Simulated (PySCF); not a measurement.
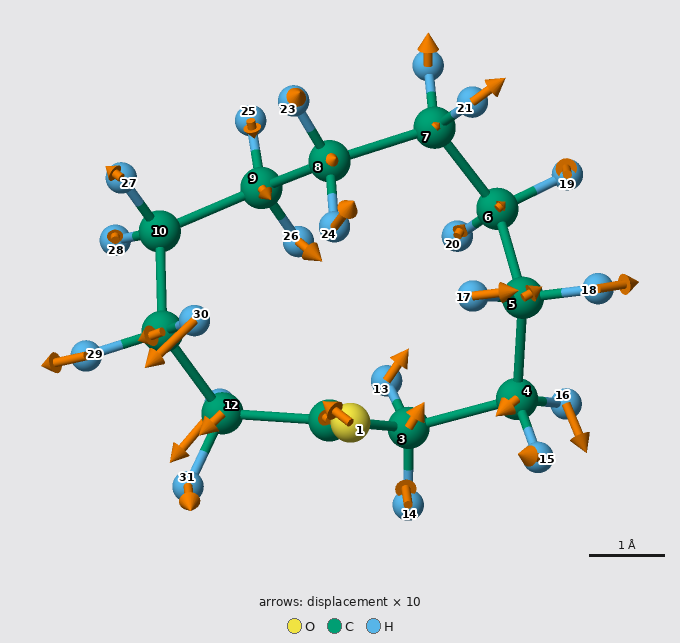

This is a relaxation of C11H20O. The starting structure is drawn; orange arrows show the displacements, magnified 10 times. The two geometries are superimposed by the best rigid fit.

The picture is a ball-and-stick view, seen face on.

The start comes from GFN2-xTB. Its atoms were then displaced at random by about 0.01 Å.

These are results of PBE0-D3(BJ)/def2-SVP geometry optimisation, gas phase (PySCF 2.14.0, density-fitted response routines), not measurements. 

### Which element moves most?

Hydrogen: up to 0.10 Å, against 0.05 Å for oxygen.

### What happened in the run?

An H atom moves most after the best rigid fit: 0.10 Å. Largest moves by element: H 0.10 Å, O 0.05 Å, C 0.04 Å. Near-neighbour distances that change, for instance: C–C 1.580 → 1.524 Å, C–H 1.064 → 1.104 Å, C–C 1.501 → 1.529 Å, C–H 1.084 → 1.107 Å. Among the angles between lasting bonds that change: H–C–H 107.7° → 104.6°, H–C–H 107.3° → 104.4°, C–C–H 105.8° → 108.6°. The energy falls by 0.232 eV in 8 geometry steps. The run took 7.2 min on 1 thread of Intel(R) Xeon(R) Platinum 8488C, on a shared host.
